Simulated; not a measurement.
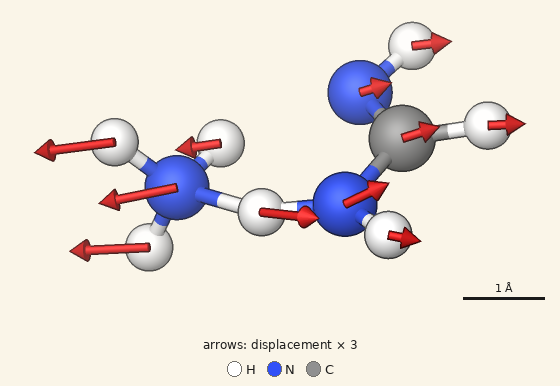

This is a relaxation of CH₇N₃ (started from a transition state, displaced along its imaginary mode). The starting structure is drawn; red arrows show the displacements, magnified 3 times. The two geometries are superimposed by the best rigid fit.

The picture is a ball-and-stick view, seen from a free direction.

These are results of an electronic-structure code, RKS PBE0-D4/def2-TZVP, not measurements.

The input:
```yaml
crystal:
  periodic: [false, false, false]
  atoms:
    - {symbol: H, position_ang: [-1.032686, 0.142721, 0.746701]}
    - {symbol: N, position_ang: [0.704344, 0.691015, 1.001601]}
    - {symbol: C, position_ang: [1.259236, 0.261866, -0.075061]}
    - {symbol: H, position_ang: [2.333989, 0.420223, -0.264273]}
    - {symbol: N, position_ang: [0.568011, -0.400476, -1.027395]}
    - {symbol: H, position_ang: [-0.480613, -0.510037, -0.757051]}
    - {symbol: N, position_ang: [-1.563700, -0.304410, 0.133067]}
    - {symbol: H, position_ang: [1.340690, 1.163856, 1.615855]}
    - {symbol: H, position_ang: [1.129942, -0.682070, -1.824597]}
    - {symbol: H, position_ang: [-2.301652, 0.328604, -0.150234]}
    - {symbol: H, position_ang: [-1.957561, -1.111391, 0.601286]}
basis:
  gaussian: {orbitals: def2-TZVP}
hamiltonian: {xc: pbe0, dispersion: d4}
relax: {f_tol: 0.005, max_steps: 200}
```

**What did the optimiser do to the structure, and how much energy did it gain?**

The largest move after the best rigid fit is that of H11, 0.37 Å. By element the largest moves are H 0.37 Å, N 0.34 Å, C 0.17 Å. Among the contacts that change: H6–N7 1.417 → 2.017 Å, H1–N7 0.927 → 1.022 Å, N5–H6 1.088 → 1.021 Å, N5–H9 1.015 → 1.001 Å. Among the angles between lasting bonds that change: H6–N5–H9 134.5° → 120.5°, C3–N5–H6 111.6° → 118.5°, C3–N5–H9 114.0° → 119.9°. After 19 accepted moves (22 points after the start) the energy has fallen by 77.0 kJ/mol. The largest force component goes from 5 to 0.0037 eV/Å. The line search rejected the trial steps at points 10, 19, 21 of the run, counted from 0. The run took roughly 110 core-seconds on a shared host.
